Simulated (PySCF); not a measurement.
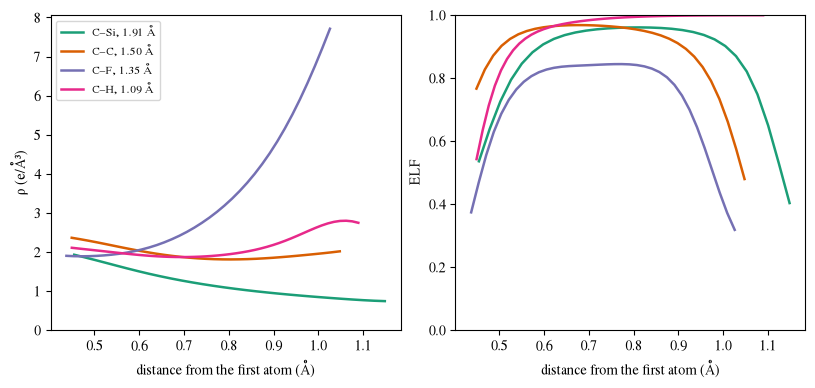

*C₂H₄F₃Si (SMILES FC(F)(F)C[SiH2]) (doublet). Electron density and electron localisation function along straight lines between neighbouring atoms. The curves leave out the atomic cores.*

Geometry: GFN2-xTB.

The calculation used PySCF 2.14.0, density-fitted response routines, UKS B3LYP, pcH-1 on C F H Si, non-relativistic, mean-field spin-orbit, GIAO.

| atom | x (Å) | y (Å) | z (Å) |
| --- | --- | --- | --- |
| F | -0.9790 | 1.4908 | 0.1986 |
| C | -1.0122 | 0.1542 | 0.3498 |
| F | -0.7178 | -0.0806 | 1.6416 |
| F | -2.3027 | -0.2015 | 0.1961 |
| C | -0.0834 | -0.5525 | -0.5878 |
| Si | 1.7045 | 0.0479 | -0.2605 |
| H | -0.1964 | -1.6226 | -0.4175 |
| H | -0.4117 | -0.3338 | -1.6032 |
| H | 1.8530 | 1.4533 | -0.6033 |
| H | 2.1545 | -0.3505 | 1.0637 |

What can be read from the curves?

C–Si (1.91 Å): ρ is about 0.89 e/Å³ halfway; the ELF peaks at about 0.95 between the atoms; a shared electron pair.
C–C (1.50 Å): ρ is about 1.8 e/Å³ halfway; the ELF peaks at about 0.95 between the atoms, as expected for a covalent bond.
C–F (1.35 Å): the density is about 2.3 e/Å³ at the midpoint, with its minimum of 1.9 e/Å³ about 0.5 Å from C; the ELF peaks at about 0.85 between the atoms (a polar covalent bond).
C–H (1.09 Å): ρ at the midpoint is about 2 e/Å³; the ELF climbs to about 1 towards the hydrogen, as it does in any bond to H (a covalent bond by its length).

Run time: the PySCF run behind this (10 atoms in its input) took 33 s (wall time) on one thread of Arm Neoverse V2, with a peak memory of 0.69 GiB. The host was shared with other jobs, which can slow a run.
